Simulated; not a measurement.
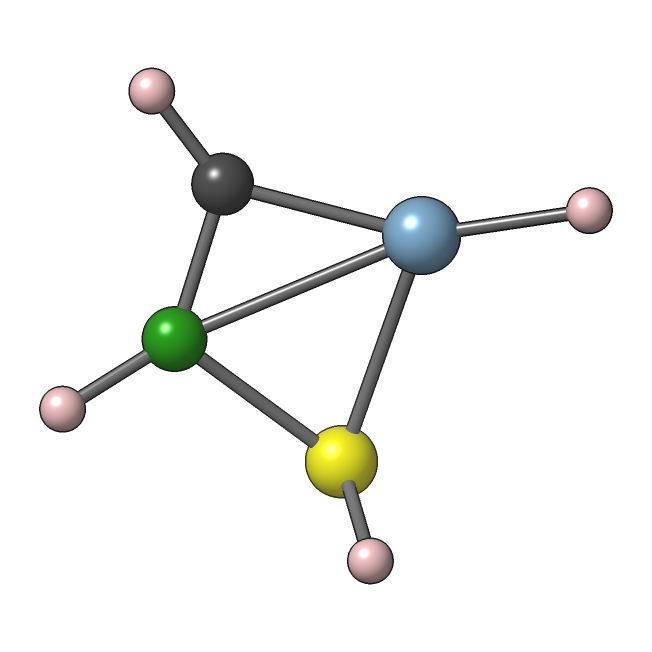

The picture shows a molecular structure as a ball-and-stick model. Every bond is drawn as one stick, whatever its order. Colours: boron green, carbon dark grey, aluminium light blue, sulfur yellow, hydrogen pink.

Computed geometry: PBE0-D4/def2-TZVP optimisation. No frequency run is at hand to confirm it as a minimum.

Describe the molecule.

The molecule is CH4AlBS. This geometry has C1 symmetry. Coordination, clear cases only: 1 S trigonal pyramidal.

Cost: the PBE0-D4/def2-TZVP run behind this (8 atoms in its input) took 39 s (wall time) on 2 threads of Arm Neoverse V1. The host was shared with other jobs. The program was a development build.
